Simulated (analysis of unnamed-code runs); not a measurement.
# Configuration-coordinate diagram: V_O in MgO

An O vacancy (V_O) in MgO (Fm3̄m), charge +1, in a supercell of 216 atoms. The excited state was held by fixing the occupations (ΔSCF, PBEsol). Points are runs on the straight line between the two relaxed structures, lines harmonic fits. The two panels have one scale, with a break between them.

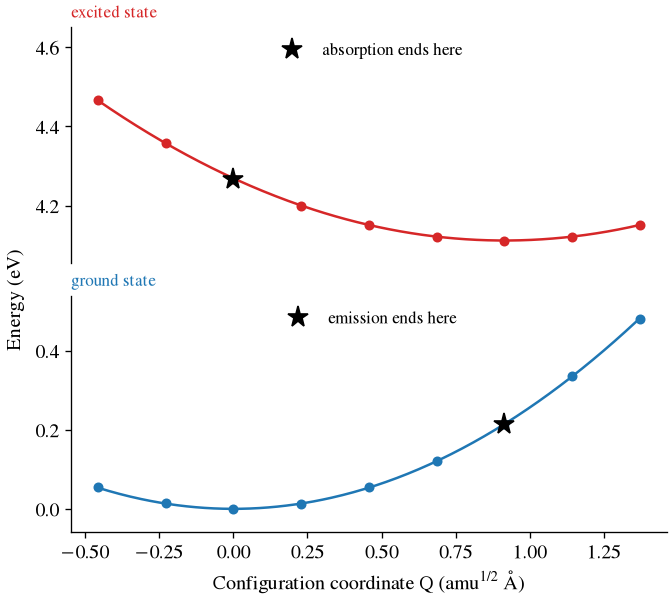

The two minima lie 0.91 amu¹ᐟ² Å apart, and the upper one is 4.11 eV higher. Absorption, straight up from the ground state's minimum, takes 4.27 eV and emission gives back 3.90 eV, so the Stokes shift is 0.37 eV. The zero-phonon line between the minima is at 4.11 eV. The curvatures amount to vibrations of 46 meV below and 40 meV above; with the relaxation energies of 0.22 and 0.16 eV this gives Huang–Rhys factors of 4.6 and 3.9. One effective coordinate stands for all vibrations here.

Values given without a source come from calculations.

Measured cost of this study's runs, whether or not they are used above, on shared hosts:

| run | level | formula | atoms | charge | k-mesh | cutoff | hardware | runs | wall time |
| --- | --- | --- | --- | --- | --- | --- | --- | --- | --- |
| cell relaxation | PBEsol | MgO | 2 | 0 | 11×11×11 | 420 eV | 1 × NVIDIA GB200 with 12 threads of Arm Neoverse V2 | 1 | 1.5 s |
| DFPT phonons | PBEsol | MgO | 2 | 0 | 10×10×10 | 420 eV | 1 × NVIDIA GB200 with 12 threads of Arm Neoverse V2 | 1 | 3.6 s |
| SCF | PBEsol | MgO | 2 | 0 | 11×11×11 | 420 eV | 1 × NVIDIA GB200 with 12 threads of Arm Neoverse V2 | 1 | 2.4 s |
| SCF | PBEsol | MgO | 216 | 0 | 1×1×1 | 420 eV | 1 × NVIDIA GB200 with 12 threads of Arm Neoverse V2 | 1 | 2 s |
| relaxation of atoms | PBEsol, spin-polarised | Mg108O107 | 215 | +1 | 1×1×1 | 420 eV | 1 × NVIDIA GB200 with 12 threads of Arm Neoverse V2 | 1 | 9.5 s |
| write-host-input (post-processing) | PBEsol | MgO | 2 | 0 | – | – | 12 threads of Arm Neoverse V2 | 2 | 0.43 to 0.47 s each |
| SCF | PBEsol | MgO | 8 | 0 | 3×3×3 | 420 eV | 1 × NVIDIA GB200 with 12 threads of Arm Neoverse V2 | 1 | 2.6 s |
| SCF and fields at the nuclei, from a saved state | PBEsol, spin-polarised | Mg108O107 | 215 | +1 | 1×1×1 | 420 eV | 1 × NVIDIA GB200 with 12 threads of Arm Neoverse V2 | 1 | 9.7 s |
| SCF, from a saved state | PBEsol | Mg108O107 | 215 | 0 | 1×1×1 | 420 eV | 1 × NVIDIA GB200 with 12 threads of Arm Neoverse V2 | 1 | 4.1 s |
| SCF and bands | PBEsol | MgO | 8 | 0 | 3×3×3 | 420 eV | 1 × NVIDIA GB200 with 12 threads of Arm Neoverse V2 | 1 | 2.4 s |
| place-levels (post-processing) | PBEsol | Mg108O107 | 215 | 0 | – | – | 12 threads of Arm Neoverse V2 | 1 | 0.45 s |
| SCF, from a saved state | PBEsol, spin-polarised | Mg108O107 | 215 | +1 | 1×1×1 | 420 eV | 1 × NVIDIA GB200 with 12 threads of Arm Neoverse V2 | 20 | 2.1 to 8.6 s each |
| relaxation of atoms, from a saved state | PBEsol, spin-polarised | Mg108O107 | 215 | +1 | 1×1×1 | 420 eV | 1 × NVIDIA GB200 with 12 threads of Arm Neoverse V2 | 1 | 11 s |

Each time is that of one step. Some steps read the files of earlier runs, which need not all be listed here.
